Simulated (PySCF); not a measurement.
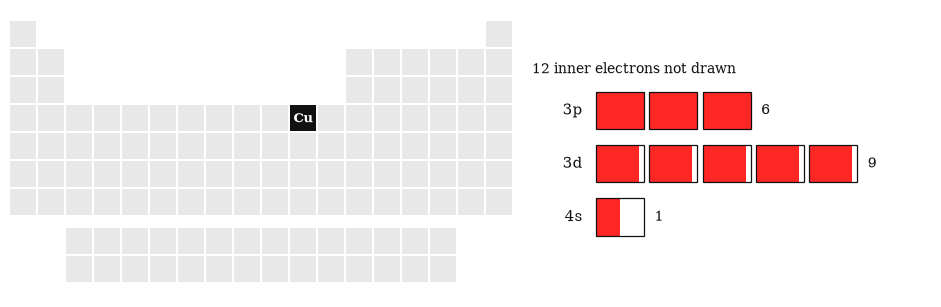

*Left, the place of copper in the periodic table; right, the outer shells of the nominal configuration: a box for each of the 2l + 1 orbitals, shaded by the share of the shell that is filled, with the electron count at the right.*

Run report: Cu⁺, atomic calculation

- system: Cu⁺, configuration 1s2 2s2 2p6 3s2 3p6 3d9 4s1, multiplicity 3.
- method: unrestricted PBE0, aug-cc-pVQZ-PP with ECP10, scalar-relativistic core potential (PySCF)

Input file:
```python
from pyscf import gto, scf, dft, mp, cc
mol = gto.M(atom="Cu 0 0 0", charge=1, spin=2, symmetry="D2h",
            basis="aug-cc-pVQZ-PP",
            ecp="aug-cc-pVQZ-PP")
mf = dft.UKS(mol, xc="PBE0")
mf.irrep_nelec = {'Ag': (4, 2), 'B1g': (1, 1), 'B2g': (1, 1), 'B3g': (1, 1), 'B1u': (1, 1), 'B2u': (1, 1), 'B3u': (1, 1)}
mf.kernel()
```

The script is an equivalent of what the driver set up; the driver started from orbitals of its own, so the log can be shorter than this script's would be, and it computed the properties (radii, ⟨L²⟩, response) afterwards. It held the occupations shell by shell, which the script's counts by irreducible representation don't always enforce.

Hardware: 1 CPU thread, shared host.

The program's output (extracts):
```
damping factor = 0
level_shift factor = 0
DIIS = <class 'pyscf.scf.diis.CDIIS'>
diis_start_cycle = 1
diis_space = 10
diis_damp = 0
SCF conv_tol = 1e-09
SCF conv_tol_grad = None
number electrons alpha = 10  beta = 8
XC functionals = PBE0
    C. Adamo and V. Barone.,  J. Chem. Phys. 110, 6158 (1999)
    M. Ernzerhof and G. E. Scuseria.,  J. Chem. Phys. 110, 5029 (1999)
cycle= 1 E= -196.864076406374  delta_E= -0.0138  |g|= 0.0895  |ddm|= 0.18
cycle= 2 E= -196.862132369121  delta_E= 0.00194  |g|= 0.161  |ddm|= 0.0817
cycle= 3 E= -196.86547678513  delta_E= -0.00334  |g|= 0.00847  |ddm|= 0.0395
cycle= 4 E= -196.865490103659  delta_E= -1.33e-05  |g|= 0.00107  |ddm|= 0.00383
cycle= 5 E= -196.86549031303  delta_E= -2.09e-07  |g|= 5.98e-05  |ddm|= 0.000616
cycle= 6 E= -196.865490314727  delta_E= -1.7e-09  |g|= 3.93e-06  |ddm|= 5.95e-05
cycle= 7 E= -196.865490314735  delta_E= -7.59e-12  |g|= 1.71e-06  |ddm|= 4.91e-06
converged SCF energy = -196.865490314735  <S^2> = 2.0004289  2S+1 = 3.0002859
```

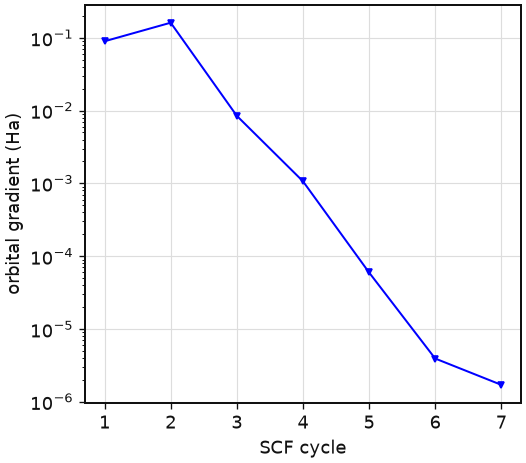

*Convergence: orbital gradient against the SCF cycle.*

The residual falls almost steadily, with no more than small rises or pauses. It goes from 0.089 to 1.7×10⁻⁶ in 7 steps.

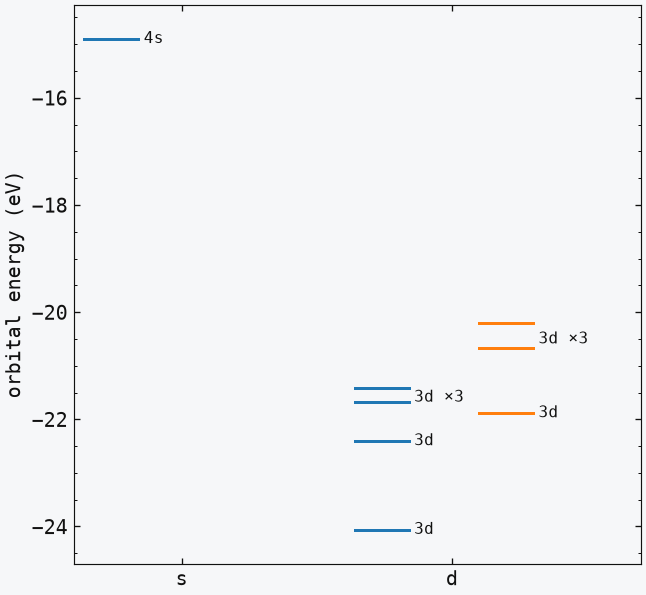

*Orbital energies of the mean field, from the top down to −24.1 eV, by angular momentum, α spin at the left of each column and β at the right; ×n counts the orbitals under one label.*

The highest filled orbital is 4s α at −14.9 eV, the lowest empty one d β at −13.7 eV.

Key numbers:

| quantity | value |
| --- | --- |
| outcome | converged |
| total energy (valence electrons, under a core potential) | −196.865490 hartree |
| ⟨S²⟩ | 2.000 |
| ⟨L²⟩ | 6.01 |
| SCF iterations | 7 |
| CPU time | 4.7 s (integrals apart) |

Notes:

This is not the ground configuration of the species.
